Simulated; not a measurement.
## Single-point calculation of NiSi3

The run: single-point calculation of NiSi3 (I4/mmm, 4 atoms in the cell). Method and program: DFT, PBE, plane waves, PAW, no spin polarisation.

The structure was built on a prototype by a generator; it need not be a known phase. Figures and captions count atoms from 1; the log counts them from 0 in places.

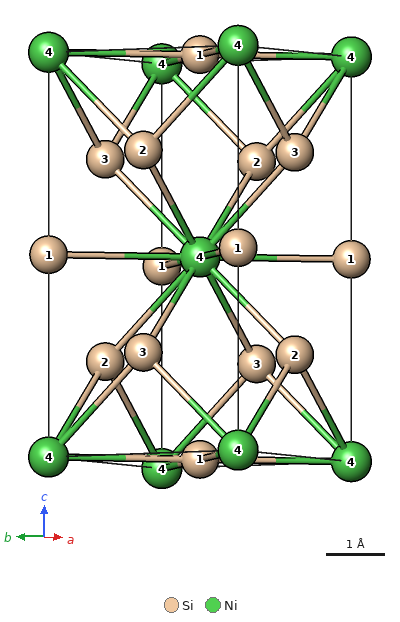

*The structure (ball-and-stick view of the cell 2 times as large as that of the calculation, set on its symmetry axes, seen at an oblique angle; atoms are numbered from 1 in the order of the input).*

### Results in brief

```csv
quantity,value
outcome,converged
space group (tolerance 0.01 Å),I4/mmm (139)
electrons treated,30
free energy,−7746.3384 eV
Fermi energy,13.071 eV
gap on the k-point mesh,none (metallic)
pressure,0.01 GPa
largest force (length of the vector),under 0.001 eV/Å
hardware,"1 thread of Intel Xeon (Granite Rapids), 192 GiB of memory available, shared host"
wall time,12 s
peak memory,0.68 GiB
```

Settings chosen away from the usual ones: scf.mixing.preconditioner set to none. The run has no spin polarisation, so a magnetic state may lie lower.

### The input
```yaml
crystal:
  lattice:
    - [-1.9180244868, 1.9180244868, 3.5231813788]
    - [1.9180244868, -1.9180244868, 3.5231813788]
    - [1.9180244868, 1.9180244868, -3.5231813788]
  atoms:
    - { symbol: Si, position: [0.5, 0.5, 0.0] }
    - { symbol: Si, position: [0.25, 0.75, 0.5] }
    - { symbol: Si, position: [0.75, 0.25, 0.5] }
    - { symbol: Ni, position: [0.0, 0.0, 0.0] }
basis:
  ecutwfc: 420
kpoints:
  mp_grid: { grid: [18, 18, 18] }
hamiltonian:
  xc: pbe
scf:
  occupations: { method: gaussian, width: 0.1 }
  mixing: { preconditioner: none }
output:
  forces: true
  eigenvalues: true
  stress: true
```

Launch command:
```bash
dft run input.yaml --threads 1 --pin off --max-ram 2560MiB --backend cpu --events-out ev --progress --plain --runs-dir out
```

### Log
```
Engine: dft, x86_64-unknown-linux-gnu
Pseudopotentials: kind: paw
Pseudopotential: Si, paw, valence charge 4, recommended cutoff 420 eV (normal), Si.paw
Pseudopotential: Ni, paw, valence charge 18, recommended cutoff 420 eV (normal), Ni.paw
Functional definition: PBE
  parameter kappa = 0.804
  parameter beta = 0.06672455060314922
  exchange = pbe_x(kappa = kappa, mu = beta*pi^2/3)
  correlation = pbe_c(beta = beta)
Crystal: 4 atoms, lattice volume = 51.845 Å³
Basis set: ecut = 420 eV, 1039 PW (Γ), exchange–correlation on 60×60×60 points (8 copies of the dense FFT grid, shifted against one another)
Bands: 19, of which v1, the nominal top of the filled ones, is band 15 counted from 1 (14 counted from 0)
Symmetry: 16 space group operations
Space group: I4/mmm (ITA 139), of the structure as read, at distance tolerance 3.7e-5 Å
k-points: 480 of 5832
Non-local potential: Si, projectors of the file, l = 0: 2, l = 1: 2, l = 2: 2
Non-local potential: Ni, projectors of the file, l = 0: 3, l = 1: 2, l = 2: 3, l = 3: 1
PAW form: soft (Blöchl's): semilocal exchange-correlation on the pseudo side does not see the compensation charge
PAW one-centre angular grid: Si, 110 points (default); XC on 64 Gauss nodes
PAW one-centre angular grid: Ni, 590 points (default); XC on 64 Gauss nodes
Initial density: superposition of atomic densities (neutral atoms: chi_scale 0, normalization atom), corrected by the library's trained network
Initial wavefunctions: pseudopotential atomic-orbital guess
Functional: x = pbe(κ = 0.804, μ = 0.2195149727645171), c = pbe(β = 0.06672455060314922)
SCF iter   1: F=—  HF=-7746.347155 eV  |F-HF|=—  |Δ(HF+E_count)|=         —  Δρ=1.36e-2  dr2=9.89e-2  ethr=1.77e-3  ⟨swp⟩=5.5  Hψ=45778  notcnv=0
SCF iter   2: F=—  HF=-7746.529885 eV  |F-HF|=—  |Δ(HF+E_count)|=   1.83e-1  Δρ=8.04e-2  dr2=2.66e0  ethr=3.30e-4  ⟨swp⟩=2.1  Hψ=21600  notcnv=0  defer=47  recentre
SCF iter   3: F=—  HF=-7746.339650 eV  |F-HF|=—  |Δ(HF+E_count)|=   1.90e-1  Δρ=4.07e-3  dr2=1.06e-2  ethr=3.30e-4  ⟨swp⟩=2.1  Hψ=17720  notcnv=0  defer=47
SCF iter   4: F=—  HF=-7746.338361 eV  |F-HF|=—  |Δ(HF+E_count)|=   1.29e-3  Δρ=1.02e-3  dr2=3.55e-4  ethr=3.52e-5  ⟨swp⟩=1.0  Hψ=12964  notcnv=0
SCF iter   5: F=—  HF=-7746.338399 eV  |F-HF|=—  |Δ(HF+E_count)|=   3.77e-5  Δρ=5.23e-4  dr2=1.19e-4  ethr=1.18e-6  ⟨swp⟩=1.0  Hψ=9075  notcnv=0
SCF iter   6: F=—  HF=-7746.338395 eV  |F-HF|=—  |Δ(HF+E_count)|=   3.97e-6  Δρ=9.47e-5  dr2=3.38e-6  ethr=3.97e-7  ⟨swp⟩=1.0  Hψ=9078  notcnv=0
SCF iter   7: F=—  HF=-7746.338378 eV  |F-HF|=—  |Δ(HF+E_count)|=   1.65e-5  Δρ=1.65e-5  dr2=1.23e-7  ethr=1.13e-8  ⟨swp⟩=1.4  Hψ=10285  notcnv=0
SCF iter   8: F=-7746.338378 eV  HF=-7746.338378 eV  |F-HF|=2.33e-9  |Δ(HF+E_count)|=   2.41e-9  Δρ=2.75e-6  dr2=2.91e-9  ethr=3.33e-10  ⟨swp⟩=4.4  Hψ=32007  notcnv=0
SCF 1 converged in 8 iterations: F = -7746.338378 eV  dr2 = 2.91e-9
  greatest PAW one-centre occupation: 1.001 electrons in one spin orbital (limit 2), on the Ni atom at site 3 (counted from 0), in its partial waves of l = 1
```

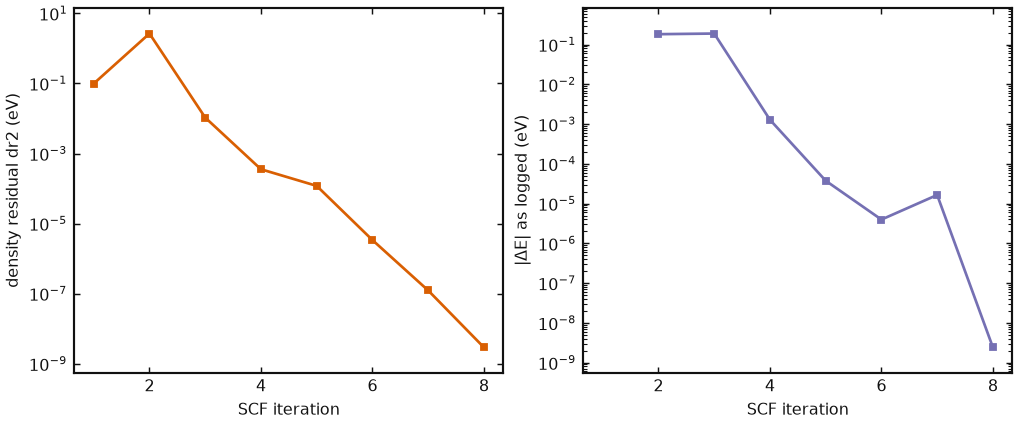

*Convergence of the self-consistent field: density residual dr2 and size of the energy change against the SCF iteration.*

The residual comes down, with one marked jump up, by a factor of about 25, at step 2.

```
SCF converged after 8 iterations
Free energy (F): -7746.338378 eV
Harris-Foulkes:  -7746.338378 eV  (|F-HF|=2.33e-9)
Internal energy: -7746.331411 eV  (E = F + TS)
E sigma→0 (E₀):  -7746.334895 eV
Entropy (-TS):   -0.006968 eV (-1.742 meV/atom)
Fermi energy:    13.070931 eV
--- Per-component energies (eV) ---
  E_band       = -296.714100
  E_kinetic    = 410.177076
  E_local      = -4970.363094  (includes V_loc(G=0)·N_el)
  E_nonlocal   = 714.989631
  E_hartree    = 2170.542899
  E_xc         = -253.948396
  E_vxc        = -254.368146  (∫ρ·V_xc dr)
  E_paw        = -3170.213428  (= ΣΔE_a)
  E_vpaw       = -538.240860  (= ΣTr[D̂ρ^β])
  E_aug_tail   = 0.000567  (compensation charges beyond the density's cutoff)
  E_ewald      = -2647.516666
  E_smearing   = -0.006968  (= −TS)
  E_closure    = -0.000000  (closes the sum)
  Σ components = -7746.338378   (vs F -7746.338378, Δ=0.00e0)
--- Forces (eV/Å), atoms counted from 1 ---
  atom   1  Si     0.00000000     0.00000000    -0.00000000
  atom   2  Si     0.00000000    -0.00000000     0.00000000
  atom   3  Si    -0.00000000    -0.00000000     0.00000000
  atom   4  Ni     0.00000000     0.00000000     0.00000000
  max |Σ_I F_I| component: 1.39e-17 eV/Å
--- Stress (GPa, compression-positive) ---
        0.016357       0.000000      -0.000000
        0.000000       0.016357      -0.000000
        0.000000      -0.000000      -0.004641
  P = ⅓ Tr σ = 0.0094 GPa (0.094 kbar)
--- Band table (eV; the first three rows and the last of 480) ---
  k-point 0: bands = ["-90.3590", "-50.7947", "-50.7615", "-50.7615", "-1.2343", "8.7023", "8.7023", "9.0572", "9.1245", "9.1642", "10.6987", "10.7083", "11.4179", "11.4179", "12.9607", "12.9720", "12.9720", "13.0568", "14.6708"]
  k-point 1: bands = ["-90.3590", "-50.7947", "-50.7615", "-50.7615", "-1.1739", "8.3873", "8.4068", "9.0461", "9.1416", "9.3644", "10.4539", "10.9924", "11.3290", "11.4416", "12.2830", "13.0981", "13.2130", "13.9013", "14.8018"]
  k-point 2: bands = ["-90.3590", "-50.7947", "-50.7615", "-50.7615", "-0.9932", "7.7685", "7.9982", "8.7505", "9.1295", "9.8043", "9.8810", "11.2891", "11.4700", "11.4723", "11.7188", "13.5505", "13.5984", "14.9350", "15.0828"]
  k-point 479: bands = ["-90.3590", "-50.7948", "-50.7615", "-50.7615", "1.1741", "2.1315", "7.4283", "8.0028", "8.0028", "9.9651", "10.6521", "10.6521", "10.8569", "12.1961", "12.6655", "17.2649", "18.0673", "18.0673", "18.1487"]
```
